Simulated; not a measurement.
# Au2S (model cell, started as antifluorite): from the cell to its phonons

Aim: the phonons of Au2S (model cell, started as antifluorite) at a cell relaxed beforehand at this level. After the zone centre comes a 4×4×4 q mesh on a 12×12×12 k mesh.

Method: DFT PBE, scalar-relativistic, plane waves, PAW.

The structure was built from a prototype and need not be the compound's stable phase.

**1. Starting point**

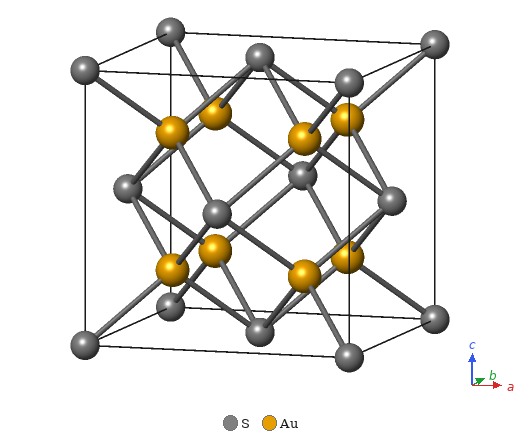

Start, viewed slightly off an axis; sulfur grey, gold orange. This picture shows the conventional cell, with its axes. Some periodic images of atoms are drawn too.

Coordinates:

```cif
data_structure
_symmetry_space_group_name_H-M 'Fm-3m'
_symmetry_Int_Tables_number 225
_cell_length_a 6.2170
_cell_length_b 6.2170
_cell_length_c 6.2170
_cell_angle_alpha 90.000
_cell_angle_beta 90.000
_cell_angle_gamma 90.000
_cell_volume 240.29
loop_
_atom_site_label
_atom_site_type_symbol
_atom_site_symmetry_multiplicity
_atom_site_Wyckoff_symbol
_atom_site_fract_x
_atom_site_fract_y
_atom_site_fract_z
_atom_site_occupancy
S1 S 4 a 0.00000 0.00000 0.00000 1
Au1 Au 8 c 0.25000 0.75000 0.75000 1
```

**2. Zone-centre response**

The cell comes from relaxations at this level that are not shown. The zone centre comes first: it holds the modes that light can see, as far as symmetry allows. No field response is asked, since the mesh shows no gap.

The input, input.yaml:

```yaml
crystal:
  lattice:
    - [0.0, 3.1084805263, 3.1084805263]
    - [3.1084805263, 0.0, 3.1084805263]
    - [3.1084805263, 3.1084805263, 0.0]
  atoms:
    - { symbol: S, position: [0.0, 0.0, 0.0] }
    - { symbol: Au, position: [0.25, 0.25, 0.25] }
    - { symbol: Au, position: [0.75, 0.75, 0.75] }
kpoints:
  mp_grid: { grid: [12, 12, 12] }
hamiltonian:
  xc: pbe
scf:
  occupations: { method: methfessel_paxton, width: 0.15 }
output:
  eigenvalues: true
phonons:
  method: dfpt
```

Run with:

```bash
dft run input.yaml --threads 4 --pin off --max-ram 7168MiB --backend cpu --events-out ev --progress --plain --runs-dir out
```

Numbers of over 12 decimals in the logs are rounded to 6 here.

The program printed:

```text
zone centre: on kpoints.mp_grid the ground state, and the responses unless they are solved on pairs of k-points, stand on 163 of the mesh's 1728 k-points, reduced under 8 symmetry operations, with k and −k counted as one. Each operation leaves every solved displacement unchanged or reverses it
Engine: dft, aarch64-unknown-linux-gnu
Pseudopotentials: kind: paw
Pseudopotential: S, paw, valence charge 6, recommended cutoff 420 eV (normal), S.paw
Pseudopotential: Au, paw, valence charge 19, recommended cutoff 420 eV (normal), Au.paw
Functional definition: PBE
  parameter kappa = 0.804
  parameter beta = 0.066725
  exchange = pbe_x(kappa = kappa, mu = beta*pi^2/3)
  correlation = pbe_c(beta = beta)
Crystal: 3 atoms, lattice volume = 60.072 Å³
Basis set: ecut = 420 eV, 1211 PW (Γ), exchange–correlation on 60×60×60 points (8 copies of the dense FFT grid, shifted against one another)
Bands: 27, of which v1, the nominal top of the filled ones, is band 22 counted from 1 (21 counted from 0)
Symmetry: 48 space group operations
k-points: 163 of 1728 (irreducible under 8 space group operations, time reversal used)
Non-local potential: S, projectors of the file, l = 0: 2, l = 1: 2, l = 2: 2
Non-local potential: Au, projectors of the file, l = 0: 3, l = 1: 2, l = 2: 2, l = 3: 1
PAW form: soft (Blöchl's): semilocal exchange-correlation on the pseudo side does not see the compensation charge
PAW one-centre angular grid: S, 110 points (default); XC on 64 Gauss nodes
PAW one-centre angular grid: Au, 590 points (default); XC on 64 Gauss nodes
Initial density: superposition of atomic densities (neutral atoms: chi_scale 0, normalization atom), corrected by the library's trained network
Initial wavefunctions: pseudopotential atomic-orbital guess
Functional: x = pbe(κ = 0.804, μ = 0.219515), c = pbe(β = 0.066725)
SCF iter   1: F=—  HF=-27199.457010 eV  |F-HF|=—  |Δ(HF+E_count)|=         —  Δρ=2.83e-3  dr2=8.88e-3  ethr=1.77e-3  ⟨swp⟩=5.1  Hψ=17977  notcnv=0
preconditioner: auto → LDOS  [metal: Δε(μ)=0.051 eV  Ē_g=8.830 eV  σ=0.150 eV  W_gap=0.29  n_scr=14 (ndim 8)  ℏωp=25.4 eV  f_vac=0.047  D(μ)=1.46/eV (n_scr^D=14)  β→1.0]
SCF iter   2: F=—  HF=-27199.456304 eV  |F-HF|=—  |Δ(HF+E_count)|=   7.06e-4  S|Δr|=    0.00e0  Δρ=7.71e-4  dr2=6.29e-4  ethr=2.02e-5  ⟨swp⟩=2.0  Hψ=6747  notcnv=0
SCF iter   3: F=—  HF=-27199.456212 eV  |F-HF|=—  |Δ(HF+E_count)|=   9.23e-5  S|Δr|=    0.00e0  Δρ=2.35e-4  dr2=3.11e-5  ethr=1.43e-6  ⟨swp⟩=2.0  Hψ=6473  notcnv=0
SCF iter   4: F=—  HF=-27199.456199 eV  |F-HF|=—  |Δ(HF+E_count)|=   1.33e-5  S|Δr|=    0.00e0  Δρ=7.61e-5  dr2=3.06e-6  ethr=7.07e-8  ⟨swp⟩=2.1  Hψ=7521  notcnv=0
SCF iter   5: F=—  HF=-27199.456200 eV  |F-HF|=—  |Δ(HF+E_count)|=   6.92e-7  S|Δr|=    0.00e0  Δρ=1.57e-5  dr2=1.26e-7  ethr=6.97e-9  ⟨swp⟩=2.1  Hψ=6482  notcnv=0
SCF iter   6: F=—  HF=-27199.456200 eV  |F-HF|=—  |Δ(HF+E_count)|=   1.01e-8  S|Δr|=    0.00e0  Δρ=1.46e-6  dr2=1.03e-9  ethr=2.86e-10  ⟨swp⟩=2.2  Hψ=6853  notcnv=0
SCF iter   7: F=—  HF=-27199.456200 eV  |F-HF|=—  |Δ(HF+E_count)|=  3.75e-10  S|Δr|=    0.00e0  Δρ=2.70e-7  dr2=1.28e-11  ethr=2.35e-12  ⟨swp⟩=2.1  Hψ=7893  notcnv=0
SCF iter   8: F=-27199.456200 eV  HF=-27199.456200 eV  |F-HF|=1.82e-11  |Δ(HF+E_count)|=  2.55e-11  S|Δr|=    0.00e0  Δρ=6.74e-8  dr2=6.55e-13  ethr=1.00e-12  ⟨swp⟩=7.5  Hψ=20649  notcnv=0
SCF 1 converged in 8 iterations: F = -27199.456200 eV  dr2 = 6.55e-13
  greatest PAW one-centre occupation: 1.000 electrons in one spin orbital (limit 2), on the Au atom at site 2 (counted from 0), in its partial waves of l = 0
DFPT response loops at Γ: preconditioner auto → Kerker (q_TF=auto, 2.590 Å⁻¹) (partly filled bands, converged f_vac=0.047); β = 1.00, the filter's whole step (`scf.mixing.beta` (0.50) is not read by the response loops under this deck's `scf.mixing.preconditioner`; to damp them name `kerker` or `kerker_dos`, under which they read `scf.mixing.beta`, and type it under 1.00, their step now; both keys bind the ground state too); Broyden in place of MSR1
SCF converged after 8 iterations
Stability not checked: this state was not tested for a lower state beside it, because cold or Methfessel-Paxton smearing, or corrected tetrahedra, fill the levels in a way that the test cannot read (fill_not_monotonic; see scf.lower_state_search)
Free energy (F): -27199.456200 eV
Harris-Foulkes:  -27199.456200 eV  (|F-HF|=1.82e-11)
Internal energy: -27199.456257 eV  (E = F + TS)
E sigma→0 (E₀):  -27199.456214 eV
Entropy (-TS):   0.000058 eV (0.019 meV/atom)
Fermi energy:    13.312241 eV
--- Per-component energies (eV) ---
  E_band       = -632.325621
  E_kinetic    = 1314.839738
  E_local      = -4776.132276  (includes V_loc(G=0)·N_el)
  E_nonlocal   = 180.197254
  E_hartree    = 2006.976540
  E_xc         = -550.374033
  E_vxc        = -634.172336  (∫ρ·V_xc dr)
  E_paw        = -20015.546172  (= ΣΔE_a)
  E_vpaw       = -731.013990  (= ΣTr[D̂ρ^β])
  E_aug_tail   = 0.002872  (compensation charges beyond the density's cutoff)
  E_ewald      = -5359.420182
  E_smearing   = 0.000058  (= −TS)
  E_closure    = -0.000000  (closes the sum)
  Σ components = -27199.456200   (vs F -27199.456200, Δ=0.00e0)
--- Band table (eV; the first three rows and the last of 163) ---
  k-point 0: bands = [... 18 lower, 11.4698, 11.4698, 13.4662, 13.4662, 13.4662, 17.1888, 17.1888, 17.1888, ... 1 higher]
  k-point 1: bands = [... 18 lower, 11.3793, 11.3793, 13.3896, 13.4249, 13.4249, 16.5036, 17.3646, 17.3646, ... 1 higher]
  k-point 2: bands = [... 18 lower, 11.1325, 11.1325, 13.0523, 13.3386, 13.3386, 15.8930, 17.8082, 17.8082, ... 1 higher]
  k-point 162: bands = [... 18 lower, 10.2162, 10.3989, 11.7143, 11.7143, 16.3682, 16.3682, 17.5761, 18.0486, ... 1 higher]
--- Phonons (Γ-DFPT): 2 representative perturbations + reference, on 163 of 1728 k-points (Σ response iterations 6) ---
  k mesh reduced under 8 symmetry operations, with k and −k counted as one. Each operation leaves every solved displacement unchanged or reverses it
  ASR residual: 3.437e-5 → 0.000e0 eV/Å²; symmetrization residual: 4.208e-6 eV/Å²
  ASR residual per site (eV/Å²): 1.92e-5 3.44e-5 3.44e-5
  Γ frequencies (cm⁻¹): -223.55 -223.55 -223.55 0.00 0.00 0.00 24.29 24.29 24.29
  non-analytic LO–TO correction: not included (Born effective charges unavailable; polar crystals: no LO–TO splitting at Γ)
```

Run time: 19 s. Hardware: 4 threads of Arm Neoverse V1, shared host; peak memory 0.93 GiB.

The column dr2 measures how far the density is from self-consistency, as an energy; F and HF (Harris–Foulkes) agree once it is small.

Numbers from this step:

```
volume per atom                                         : 20.02 Å³
gap on the k-mesh                                       : 0 eV
sum-rule residual before enforcement                    : 3.44e-5 eV/Å²
point group                                             : m-3m
highest optical mode at the zone centre (no LO-TO term) : 24.29 cm⁻¹
lowest optical zone-centre mode                         : -223.6 cm⁻¹
```

Patterns of degenerate modes are one choice out of their space. The modes at Γ (shares of kinetic energy by element, %) (negative means imaginary):

| mode | frequency (cm⁻¹) | symmetry | S % | Au % |
| --- | --- | --- | --- | --- |
| 1 | -223.6 | T1u | 92 | 8 |
| 2 | -223.6 | T1u | 92 | 8 |
| 3 | -223.6 | T1u | 92 | 8 |
| 4 | 0.0 | acoustic | 8 | 92 |
| 5 | 0.0 | acoustic | 8 | 92 |
| 6 | 0.0 | acoustic | 8 | 92 |
| 7 | 24.3 | T2g | 0 | 100 |
| 8 | 24.3 | T2g | 0 | 100 |
| 9 | 24.3 | T2g | 0 | 100 |

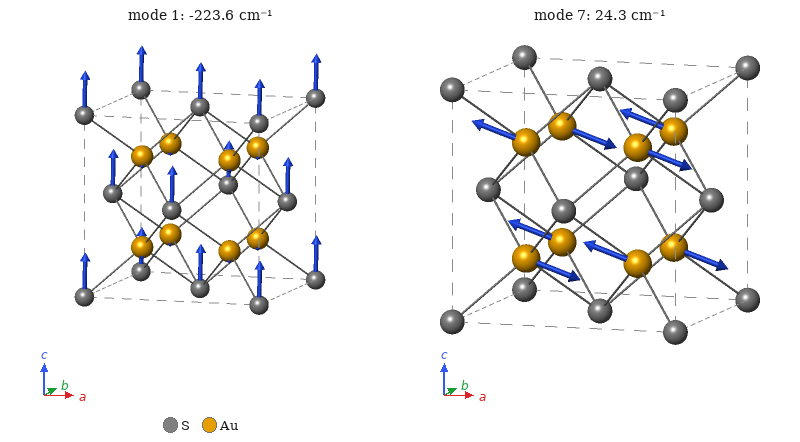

Displacement patterns of modes 1 and 7 at Γ; arrows are exaggerated. Some periodic images of atoms are drawn too.

Before it was imposed, the acoustic sum rule was missed by 3.4e-5 eV/Å². Small misses are needed for a sound result but don't prove that mesh and cutoff are converged. The lowest optical mode is imaginary, 223.6i cm⁻¹, so the energy falls along it.

(Part 1 of 2 ends here.)

[Logs are printed without paths, hosts, clocks, repeated set-up lines and the standing remarks that a program may print on its own settings, such as how far it seeks lower states.]

[Hosts, paths, dates, database ids (printed as entryN), source tags and the programs' standing remarks are cut or masked in the printed files.]
